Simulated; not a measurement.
**Sr4TaIr: one candidate structure**

Aim: relax Sr4TaIr from this start, RbAlF4 type (P4/mmm, No. 123), and see where it ends.

Method: DFT PBE, scalar-relativistic, plane waves, PAW.

## (1) Starting point

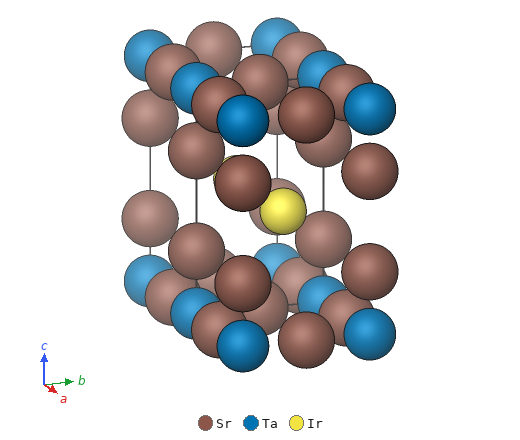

The starting structure, seen slightly off an axis (strontium brown, tantalum blue, iridium yellow). 2×1×1 cells are drawn. Atoms on the faces are drawn again on the opposite ones.

Structure file:

```xyz
6
Lattice="4.4105 0.0000 0.0000 0.0000 4.4105 0.0000 0.0000 0.0000 7.6020" Properties=species:S:1:pos:R:3 pbc="T T T"
Sr    2.2052    0.0000    0.0000
Sr    0.0000    2.2052    0.0000
Sr    0.0000    0.0000    2.1058
Sr    0.0000    0.0000    5.4963
Ta    0.0000    0.0000    0.0000
Ir    2.2052    2.2052    3.8010
```

## (2) A first look at the start

input.yaml

```yaml
crystal:
  lattice:
    - [4.4104682666, 0.0, 0.0]
    - [0.0, 4.4104682666, 0.0]
    - [0.0, 0.0, 7.6020483071]
  atoms:
    - { symbol: Sr, position: [0.5, 0.0, 0.0] }
    - { symbol: Sr, position: [0.0, 0.5, 0.0] }
    - { symbol: Sr, position: [0.0, 0.0, 0.277] }
    - { symbol: Sr, position: [0.0, 0.0, 0.723] }
    - { symbol: Ta, position: [0.0, 0.0, 0.0] }
    - { symbol: Ir, position: [0.5, 0.5, 0.5] }
basis:
  ecutwfc: 420
kpoints:
  mp_grid: { grid: [4, 4, 4] }
hamiltonian:
  xc: pbe
scf:
  occupations: { method: gaussian, width: 0.1 }
  lower_state_search: "off"
output:
  forces: true
  stress: true
  eigenvalues: true
```

The run is started by

```sh
$ dft run input.yaml --threads 1 --pin off --max-ram 2560MiB --backend cpu --events-out ev --progress --plain --runs-dir out
```

Output, cut to the lines that bear on the results:

```text
[...]
SCF converged after 17 iterations
Free energy (F): -36018.491490 eV
[...]
E sigma→0 (E₀):  -36018.467990 eV
Entropy (-TS):   -0.047000 eV (-7.833 meV/atom)
Fermi energy:    12.381581 eV
[...]
--- Forces (eV/Å), atoms counted from 1 ---
  atom   1  Sr    -0.00000000    -0.00000000     0.00000000
  atom   2  Sr    -0.00000000     0.00000000     0.00000000
  atom   3  Sr     0.00000000     0.00000000    13.83167521
  atom   4  Sr     0.00000000     0.00000000   -13.83167521
  atom   5  Ta    -0.00000000    -0.00000000     0.00000000
  atom   6  Ir     0.00000000     0.00000000     0.00000000
[...]
--- Stress (GPa, compression-positive) ---
       44.302105       0.000000       0.000000
        0.000000      44.302105       0.000000
        0.000000       0.000000      52.176571
  P = ⅓ Tr σ = 46.9269 GPa (469.269 kbar)
--- Band table (eV; the first three rows and the last of 18) ---
[...]
```

Wall time 12 s (1 thread of Arm Neoverse V1, shared host); peak memory 0.42 GiB.

From the probe: pressure 46.9 GPa, largest force 13.83 eV/Å, gap on this mesh none (metal). Stress or forces are large, so a loose relaxation on a coarse mesh comes first.

## (3) A loose first relaxation

input.yaml: that of step 2 with these lines changed.

```diff
@@ -15,3 +15,3 @@
 kpoints:
-  mp_grid: { grid: [4, 4, 4] }
+  mp_grid: { grid: [4, 4, 2] }
 hamiltonian:
@@ -25 +25,6 @@
   eigenvalues: true
+relax:
+  adjacent_minimum: "off"
+  f_tol: 0.04
+  max_steps: 70
+  cell: { stress_tol: 0.4 }
```

The run is started by

```sh
$ dft run input.yaml --threads 1 --pin off --max-ram 2560MiB --backend cpu --events-out ev --progress --plain --runs-dir out
```

Output:

```text
Warning: RAYON_NUM_THREADS=1 ignored (pool sized by the plan → 1); use --threads N
Engine: dft, aarch64-unknown-linux-gnu
Pseudopotentials: kind: paw
Pseudopotential: Sr, paw, valence charge 10, recommended cutoff 420 eV (normal), Sr.paw
Pseudopotential: Ta, paw, valence charge 13, recommended cutoff 420 eV (normal), Ta.paw
Pseudopotential: Ir, paw, valence charge 17, recommended cutoff 420 eV (normal), Ir.paw
Functional definition: PBE
  parameter kappa = 0.804
  parameter beta = 0.06672455060314922
  exchange = pbe_x(kappa = kappa, mu = beta*pi^2/3)
  correlation = pbe_c(beta = beta)
Crystal: 6 atoms, lattice volume = 147.877 Å³
Basis set: ecut = 420 eV, 2937 PW (Γ), exchange–correlation on 60×60×108 points (8 copies of the dense FFT grid, shifted against one another)
Bands: 42, of which v1, the nominal top of the filled ones, is band 35 counted from 1 (34 counted from 0)
Symmetry: 16 space group operations
Space group: P4/mmm (ITA 123), of the structure as read, at distance tolerance 5.3e-5 Å
k-points: 12 of 32
Non-local potential: Sr, projectors of the file, l = 0: 3, l = 1: 2, l = 2: 2
Non-local potential: Ta, projectors of the file, l = 0: 3, l = 1: 2, l = 2: 2, l = 3: 1
Non-local potential: Ir, projectors of the file, l = 0: 3, l = 1: 2, l = 2: 2, l = 3: 1
PAW form: soft (Blöchl's): semilocal exchange-correlation on the pseudo side does not see the compensation charge
PAW one-centre angular grid: Sr, 110 points (default); XC on 64 Gauss nodes
PAW one-centre angular grid: Ta, 590 points (default); XC on 64 Gauss nodes
PAW one-centre angular grid: Ir, 590 points (default); XC on 64 Gauss nodes
Initial density: superposition of atomic densities (neutral atoms: chi_scale 0, normalization atom), corrected by the library's trained network
Initial wavefunctions: pseudopotential atomic-orbital guess
Functional: x = pbe(κ = 0.804, μ = 0.2195149727645171), c = pbe(β = 0.06672455060314922)
SCF iter   1: F=—  HF=-36021.360063 eV  |F-HF|=—  |Δ(HF+E_count)|=         —  Δρ=5.57e-2  dr2=2.30e1  ethr=1.77e-3  ⟨swp⟩=9.2  Hψ=2737  notcnv=0
preconditioner: auto → Resta (q_TF=auto, 2.409 Å⁻¹)  ε∞=4.1  [insulator: Δε(μ)=0.122 eV  Ē_g=11.806 eV  σ=0.100 eV  W_gap=0.60  n_scr=36 (ndim 8)  ℏωp=20.7 eV  f_vac=0.000  D(μ)=2.41/eV (n_scr^D=16)  ε∞_Penn≈4.1]
SCF iter   2: F=—  HF=-36018.590819 eV  |F-HF|=—  |Δ(HF+E_count)|=    2.77e0  Δρ=1.73e-2  dr2=7.63e-1  ethr=1.77e-3  ⟨swp⟩=4.5  Hψ=1192  notcnv=0  defer=18
preconditioner: auto → Kerker (q_TF=auto, 2.409 Å⁻¹)  [metal: Δε(μ)=0.057 eV  Ē_g=11.677 eV  σ=0.100 eV  W_gap=0.31  n_scr=36 (ndim 8)  ℏωp=20.7 eV  f_vac=0.000  D(μ)=7.08/eV (n_scr^D=58)]
SCF iter   3: F=—  HF=-36018.572188 eV  |F-HF|=—  |Δ(HF+E_count)|=   1.86e-2  Δρ=2.83e-2  dr2=3.93e0  ethr=1.09e-3  ⟨swp⟩=3.2  Hψ=824  notcnv=0  defer=19  recentre
SCF iter   4: F=—  HF=-36018.851166 eV  |F-HF|=—  |Δ(HF+E_count)|=   2.79e-1  Δρ=2.56e-2  dr2=3.97e0  ethr=1.09e-3  ⟨swp⟩=3.2  Hψ=803  notcnv=0  defer=18
SCF iter   5: F=—  HF=-36018.546739 eV  |F-HF|=—  |Δ(HF+E_count)|=   3.04e-1  Δρ=1.38e-2  dr2=7.78e-1  ethr=1.09e-3  ⟨swp⟩=3.0  Hψ=827  notcnv=0  defer=18
SCF iter   6: F=—  HF=-36018.534315 eV  |F-HF|=—  |Δ(HF+E_count)|=   1.24e-2  Δρ=1.20e-2  dr2=7.60e-1  ethr=1.09e-3  ⟨swp⟩=1.2  Hψ=500  notcnv=0  defer=17
SCF iter   7: F=—  HF=-36018.495056 eV  |F-HF|=—  |Δ(HF+E_count)|=   3.93e-2  Δρ=6.23e-3  dr2=1.77e-1  ethr=1.09e-3  ⟨swp⟩=1.2  Hψ=490  notcnv=0  defer=17
SCF iter   8: F=—  HF=-36018.490972 eV  |F-HF|=—  |Δ(HF+E_count)|=   4.08e-3  Δρ=1.50e-3  dr2=1.17e-2  ethr=2.53e-4  ⟨swp⟩=2.0  Hψ=609  notcnv=0  defer=15
SCF iter   9: F=—  HF=-36018.490527 eV  |F-HF|=—  |Δ(HF+E_count)|=   4.44e-4  Δρ=3.96e-4  dr2=8.54e-4  ethr=1.67e-5  ⟨swp⟩=1.8  Hψ=510  notcnv=0  defer=15
SCF iter  10: F=—  HF=-36018.490498 eV  |F-HF|=—  |Δ(HF+E_count)|=   2.91e-5  Δρ=4.24e-4  dr2=8.25e-4  ethr=1.22e-6  ⟨swp⟩=2.0  Hψ=570  notcnv=0  defer=15
SCF iter  11: F=—  HF=-36018.490472 eV  |F-HF|=—  |Δ(HF+E_count)|=   2.64e-5  Δρ=7.86e-5  dr2=3.27e-5  ethr=1.18e-6  ⟨swp⟩=1.0  Hψ=489  notcnv=0  defer=15
SCF iter  12: F=—  HF=-36018.490753 eV  |F-HF|=—  |Δ(HF+E_count)|=   2.81e-4  Δρ=9.06e-5  dr2=4.09e-5  ethr=4.67e-8  ⟨swp⟩=1.8  Hψ=568  notcnv=0  defer=15
SCF iter  13: F=—  HF=-36018.490752 eV  |F-HF|=—  |Δ(HF+E_count)|=   9.69e-7  Δρ=3.97e-5  dr2=7.61e-6  ethr=4.67e-8  ⟨swp⟩=1.0  Hψ=489  notcnv=0  defer=15
SCF iter  14: F=—  HF=-36018.490751 eV  |F-HF|=—  |Δ(HF+E_count)|=   2.31e-7  Δρ=6.06e-6  dr2=1.75e-7  ethr=1.09e-8  ⟨swp⟩=1.0  Hψ=489  notcnv=0  defer=15
SCF iter  15: F=-36018.490751 eV  HF=-36018.490751 eV  |F-HF|=4.44e-10  |Δ(HF+E_count)|=   1.61e-9  Δρ=5.69e-7  dr2=7.31e-10  ethr=1.43e-10  ⟨swp⟩=13.8  Hψ=2181  notcnv=0
SCF 1 converged in 15 iterations: F = -36018.490751 eV  dr2 = 7.31e-10
relax step   1: F+E_penalty+E_count = -36018.49075143 eV  Δ(F+E_penalty+E_count) = +0.000e0 eV  max|allowed force component| = 1.397e1 eV/Å  Δτ_max = 0.0000 Å  P = +46.865 GPa  Ω = 147.877 Å³  (15 SCF iters, dr2 threshold 1.00e-7 eV, accepted)
[... from here on, the SCF cycles and remarks between the steps are left out ...]
relax step   2: F+E_penalty+E_count = -36025.04206342 eV  Δ(F+E_penalty+E_count) = -6.551e0 eV  max|allowed force component| = 7.113e0 eV/Å  Δτ_max = 0.1950 Å  P = +29.021 GPa  Ω = 159.166 Å³  energy of the carried Pulay correction = -2.308e-3 eV  (10 SCF iters, dr2 threshold 6.00e-7 eV, accepted)
relax step   3: F+E_penalty+E_count = -36029.69270987 eV  Δ(F+E_penalty+E_count) = -4.651e0 eV  max|allowed force component| = 2.432e0 eV/Å  Δτ_max = 0.1596 Å  P = +16.249 GPa  Ω = 181.322 Å³  energy of the carried Pulay correction = -6.379e-3 eV  (11 SCF iters, dr2 threshold 6.00e-7 eV, accepted)
relax step   4: F+E_penalty+E_count = -36031.58039644 eV  Δ(F+E_penalty+E_count) = -1.888e0 eV  max|allowed force component| = 4.744e-1 eV/Å  Δτ_max = 0.0565 Å  P = +9.160 GPa  Ω = 203.372 Å³  energy of the carried Pulay correction = -9.929e-3 eV  (11 SCF iters, dr2 threshold 6.00e-7 eV, accepted)
relax step   5: F+E_penalty+E_count = -36032.53993879 eV  Δ(F+E_penalty+E_count) = -9.595e-1 eV  max|allowed force component| = 1.261e-1 eV/Å  Δτ_max = 0.0044 Å  P = +4.490 GPa  Ω = 226.389 Å³  energy of the carried Pulay correction = -1.320e-2 eV  (12 SCF iters, dr2 threshold 6.00e-7 eV, accepted)
relax step   6: F+E_penalty+E_count = -36032.93498906 eV  Δ(F+E_penalty+E_count) = -3.951e-1 eV  max|allowed force component| = 3.356e-2 eV/Å  Δτ_max = 0.0151 Å  P = +0.643 GPa  Ω = 252.221 Å³  energy of the carried Pulay correction = -1.644e-2 eV  (12 SCF iters, dr2 threshold 6.00e-7 eV, accepted)
relax step   7: F+E_penalty+E_count = -36032.94535729 eV  Δ(F+E_penalty+E_count) = -1.037e-2 eV  max|allowed force component| = 2.595e-2 eV/Å  Δτ_max = 0.0061 Å  P = +0.012 GPa  Ω = 257.191 Å³  energy of the carried Pulay correction = -1.701e-2 eV  (9 SCF iters, dr2 threshold 6.00e-7 eV, accepted)
relax step   8: F+E_penalty+E_count = -36033.25316879 eV  Δ(F+E_penalty+E_count) = -3.078e-1 eV  max|allowed force component| = 2.713e-2 eV/Å  Δτ_max = 0.0000 Å  P = +1.762 GPa  Ω = 257.191 Å³  stress off target by 1.77e0 GPa  SCF on the basis re-selected at this cell (its energy is not comparable with the rows above)  (9 SCF iters)
relax step   9: F+E_penalty+E_count = -36033.37071056 eV  Δ(F+E_penalty+E_count) = -1.175e-1 eV  max|allowed force component| = 1.358e-2 eV/Å  Δτ_max = 0.0181 Å  P = +0.731 GPa  Ω = 272.639 Å³  energy of the carried Pulay correction = -9.889e-4 eV  (11 SCF iters, dr2 threshold 6.00e-7 eV, accepted)
relax step  10: F+E_penalty+E_count = -36033.40003703 eV  Δ(F+E_penalty+E_count) = -2.933e-2 eV  max|allowed force component| = 6.743e-2 eV/Å  Δτ_max = 0.0260 Å  P = -0.037 GPa  Ω = 289.024 Å³  energy of the carried Pulay correction = -2.607e-3 eV  (10 SCF iters, dr2 threshold 6.00e-7 eV, accepted)
relax step  11: F+E_penalty+E_count = -36033.40083217 eV  Δ(F+E_penalty+E_count) = -7.951e-4 eV  max|allowed force component| = 7.808e-2 eV/Å  Δτ_max = 0.0167 Å  P = -0.039 GPa  Ω = 287.521 Å³  energy of the carried Pulay correction = -2.433e-3 eV  (8 SCF iters, dr2 threshold 2.84e-7 eV, accepted)
relax step  12: F+E_penalty+E_count = -36033.40168402 eV  Δ(F+E_penalty+E_count) = -8.519e-4 eV  max|allowed force component| = 3.658e-3 eV/Å  Δτ_max = 0.0075 Å  P = -0.000 GPa  Ω = 287.385 Å³  energy of the carried Pulay correction = -2.419e-3 eV  (7 SCF iters, dr2 threshold 3.81e-7 eV, accepted)
relax step  13: F+E_penalty+E_count = -36033.40322520 eV  Δ(F+E_penalty+E_count) = -1.541e-3 eV  max|allowed force component| = 3.696e-3 eV/Å  Δτ_max = 0.0000 Å  P = -0.009 GPa  Ω = 287.385 Å³  stress off target by 2.66e-2 GPa  SCF on the basis re-selected at this cell (its energy is not comparable with the rows above)  (7 SCF iters)
basis re-selected at this cell: Δ(F+E_penalty+E_count) = -1.541e-3 eV, ΔP = -0.008 GPa vs the last step (what re-selecting the basis moved, of the pressure what is left beyond the Pulay correction that the steps carried, after the strain that the cell walked since its last selection, with what the two solves' SCF thresholds leave and, on support functions, any second-order correction that the steps lacked; it is no measure of the basis error at this ecutwfc). The dense FFT grid was sized anew with the basis: this SCF ran on 40×40×72 points, the steps before it on 36×36×64, so part of this shift can come from that change (see relax.cell in the input reference). This SCF's stress stands 2.66e-2 GPa from its target on what of the cell is left free (relax.cell.stress_tol is 4.00e-1 GPa) and its largest allowed force component is 3.70e-3 eV/Å (relax.f_tol is 4.00e-2 eV/Å): within both
SCF converged after 7 iterations
Free energy (F): -36033.403225 eV
Harris-Foulkes:  -36033.403225 eV  (|F-HF|=9.68e-10)
Internal energy: -36033.313433 eV  (E = F + TS)
E sigma→0 (E₀):  -36033.358329 eV
Entropy (-TS):   -0.089792 eV (-14.965 meV/atom)
Fermi energy:    5.047100 eV
--- Per-component energies (eV) ---
  E_band       = -1169.711681
  E_kinetic    = 1967.828285
  E_local      = -7499.803188  (includes V_loc(G=0)·N_el)
  E_nonlocal   = 901.677260
  E_hartree    = 2553.709443
  E_xc         = -1169.256225
  E_vxc        = -1138.342312  (∫ρ·V_xc dr)
  E_paw        = -28400.150408  (= ΣΔE_a)
  E_vpaw       = -508.489820  (= ΣTr[D̂ρ^β])
  E_aug_tail   = 0.000213  (compensation charges beyond the density's cutoff)
  E_ewald      = -4387.318813
  E_smearing   = -0.089792  (= −TS)
  E_closure    = 0.000000  (closes the sum)
  Σ components = -36033.403225   (vs F -36033.403225, Δ=0.00e0)
--- Forces (eV/Å), atoms counted from 1 ---
  atom   1  Sr    -0.00000000     0.00000000     0.00000000
  atom   2  Sr     0.00000000     0.00000000     0.00000000
  atom   3  Sr     0.00000000     0.00000000    -0.00369564
  atom   4  Sr     0.00000000     0.00000000     0.00369564
  atom   5  Ta    -0.00000000     0.00000000     0.00000000
  atom   6  Ir    -0.00000000     0.00000000     0.00000000
  max |Σ_I F_I| component: 4.34e-19 eV/Å
--- Stress (GPa, compression-positive) ---
        0.000153       0.000000       0.000000
        0.000000       0.000153       0.000000
        0.000000       0.000000      -0.026628
  P = ⅓ Tr σ = -0.0088 GPa (-0.088 kbar)
--- Band table (eV; the first three rows and the last of 12) ---
  k-point 0: bands = ["-84.9221", "-61.8574", "-41.9030", "-41.8046", "-41.8046", "-31.1612", "-31.1228", "-30.1042", "-30.0698", "-28.5932", "-28.5932", "-28.4406", "-13.4117", "-13.1330", "-13.1330", "-13.0823", "-13.0823", "-12.9810", "-12.3271", "-12.3271", "-12.1492", "-12.0942", "-12.0818", "-12.0818", "1.5537", "2.9312", "3.6699", "4.1989", "4.1989", "4.4913", "4.6238", "4.6524", "4.6609", "4.8137", "4.8159", "4.8745", "4.8745", "5.4831", "6.8683", "6.8683", "6.9648", "7.1390"]
[... 3 lines left out ...]
--- Relaxed structure (11 steps of the walk, 11 accepted, 2 SCFs on fresh bases) ---
  F+E_penalty+E_count = -36033.40322520 eV   max|allowed force component| = 3.696e-3 eV/Å   (the final SCF, on the basis selected at the relaxed cell)
  cell:  # Å, volume = 287.3853 Å³
    - [5.476699787944996, -5.6421095031491145e-33, 0.0]
    - [-5.6421095031491145e-33, 5.476699787944996, 0.0]
    - [0.0, 0.0, 9.58134995193813]
  atoms:
    - { symbol: Sr, position: [0.5000000000000001, -1.7217431454655772e-35, -7.606386269854169e-19] }
    - { symbol: Sr, position: [-1.727500057530909e-34, 0.5000000000000001, -7.606386269854169e-19] }
    - { symbol: Sr, position: [-3.198284480741003e-36, -8.944535597805673e-36, 0.3231063440260285] }
    - { symbol: Sr, position: [-2.473339998439709e-36, -6.044757668600496e-36, 0.6768936559739718] }
    - { symbol: Ta, position: [1.5428524335094597e-34, -4.3816497386151753e-36, -7.606386269854169e-19] }
    - { symbol: Ir, position: [0.5000000000000001, 0.5000000000000001, 0.5000000000000001] }
```

Run time: 1.8 min. Hardware: 1 thread of Arm Neoverse V1, shared host; peak memory 0.55 GiB.

The steps of the relaxation:

| step | energy from step 1 (eV/cell) | largest force component (eV/Å) | pressure (GPa) | volume (Å³) |
| --- | --- | --- | --- | --- |
| 1 | 0.0000 | 13.9747 | 46.87 | 147.88 |
| 2 | -6.5513 | 7.1129 | 29.02 | 159.17 |
| 3 | -11.2020 | 2.4320 | 16.25 | 181.32 |
| 4 | -13.0896 | 0.4744 | 9.16 | 203.37 |
| 5 | -14.0492 | 0.1261 | 4.49 | 226.39 |
| 6 | -14.4442 | 0.0336 | 0.64 | 252.22 |
| 7 | -14.4546 | 0.0260 | 0.01 | 257.19 |
| 8 | -14.7624 | 0.0271 | 1.76 | 257.19 |
| 9 | -14.8800 | 0.0136 | 0.73 | 272.64 |
| 10 | -14.9093 | 0.0674 | -0.04 | 289.02 |
| 11 | -14.9101 | 0.0781 | -0.04 | 287.52 |
| 12 | -14.9109 | 0.0037 | 0.00 | 287.39 |
| 13 | -14.9125 | 0.0037 | -0.01 | 287.39 |

Step 1 is the start. Steps 8, 13 each repeat the geometry before them on a plane-wave basis chosen anew, so the energy can jump there without any move.

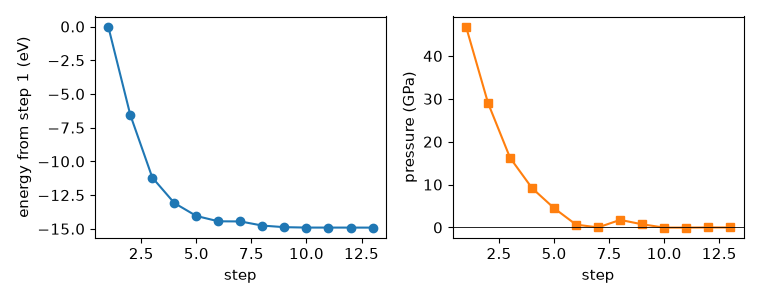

Energy and pressure along the relaxation.

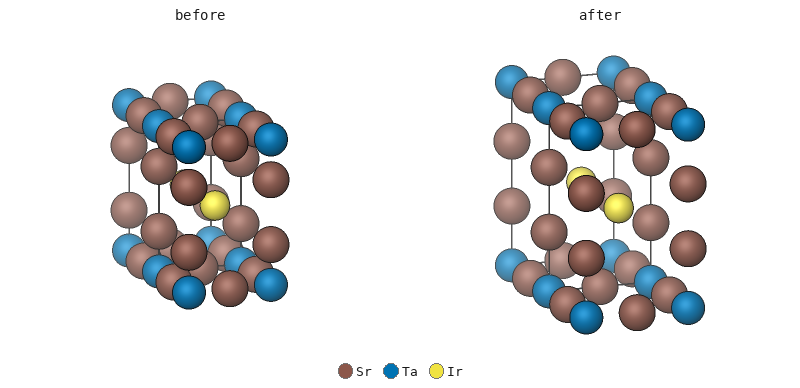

Before and after, at one scale.

|  | before | after | change |
| --- | --- | --- | --- |
| a (Å) | 4.410 | 5.477 | +24.2 % |
| b (Å) | 4.410 | 5.477 | +24.2 % |
| c (Å) | 7.602 | 9.581 | +26.0 % |
| volume (Å³/atom) | 24.65 | 47.90 | +94.3 % |
| shortest distance (Å) | 2.106 | 2.738 | +30.0 % |
| space group (0.01 Å) | P4/mmm | P4/mmm | same |

Forces and stress were held to the start's 16 operations: a distortion of lower symmetry was not tested.

[end of part 1 of 3]
